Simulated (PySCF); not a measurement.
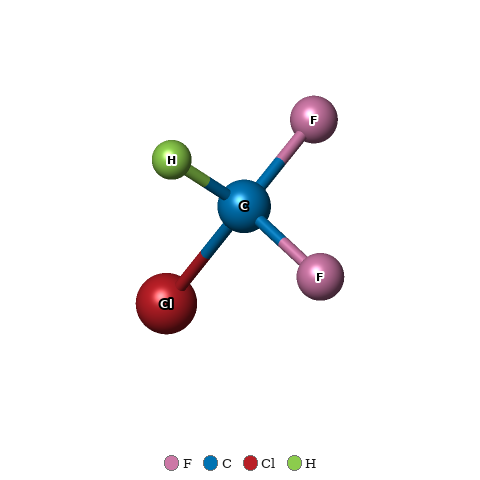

The molecule: CHClF₂, SMILES FC(F)Cl.

Simulated rotational absorption lines between 26 and 40 GHz at 5 K: rigid rotor with the equilibrium constants and dipole of one optimised conformer (PBE0-D3(BJ)/def2-SVP, PySCF), commonest isotopes; no centrifugal distortion, hyperfine structure, internal rotation or nuclear-spin weights; lines within 1 MHz of each other are summed. Lines of different type are drawn apart.

### What are the rotational constants, and what kind of rotor is it?

Rotational constants A, B, C = 10.35, 4.841, 3.510 GHz; Ray's κ = −0.61, an asymmetric top on the prolate side.

### Which dipole components drive the lines?

|μa|, |μb|, |μc| = 0.13, 0.00, 1.42 D; c-type lines carry 98 % of the intensity in this range.

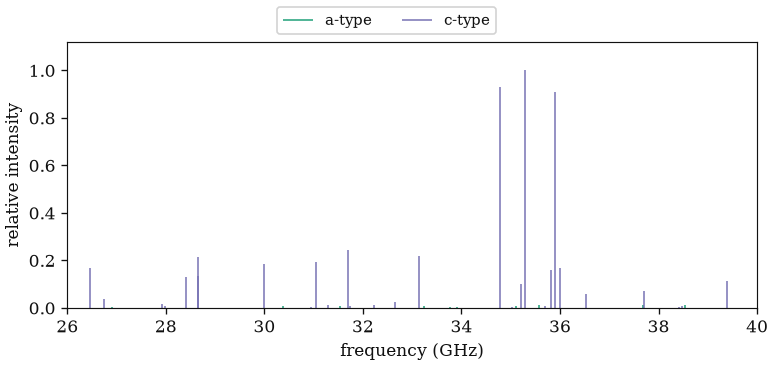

Note: coarse grid, loose stop and no frequency check, small forces are noise and the end may be a saddle.

Time and hardware: the PBE0-D3(BJ)/def2-SVP geometry optimisation behind this (5 atoms in its input) took 20 s on one thread of Intel Xeon at 2.5 GHz, with a peak memory of 0.3 GiB. The host was shared with other jobs.
